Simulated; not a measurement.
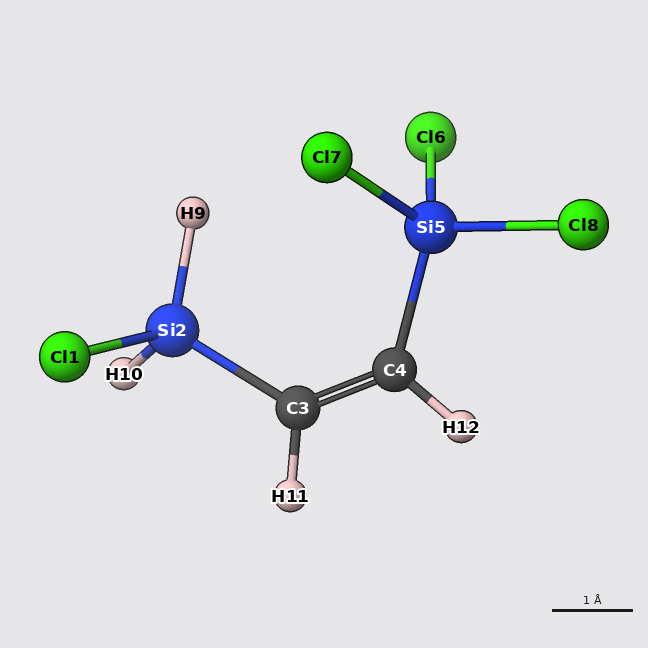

The view is orthographic, and the bar gives the scale. Computed geometry: PBE-D4/def2-SVP optimisation. No frequency run is at hand to confirm it as a minimum.

Write Cartesian coordinates in Å in the frame of the picture: x to the right, y up, z towards the viewer, origin at the mean of the atomic positions.

```xyz
12
C2H4Cl4Si2
Cl  -3.12  -0.59   0.96
Si  -1.77  -0.25  -0.59
C   -0.20  -1.22  -0.23
C    1.01  -0.75   0.15
Si   1.46   1.04   0.48
Cl   1.46   2.16  -1.26
Cl   0.16   1.91   1.82
Cl   3.37   1.07   1.28
H   -1.52   1.21  -0.72
H   -2.38  -0.80  -1.85
H   -0.30  -2.32  -0.35
H    1.84  -1.46   0.32
```

Cost: the run behind this (12 atoms in its input) took 8.5 s of wall time on one NVIDIA H100 GPU, with 2 threads (processor not recorded). The GPU was shared, so the time is rough. The program was a development build.
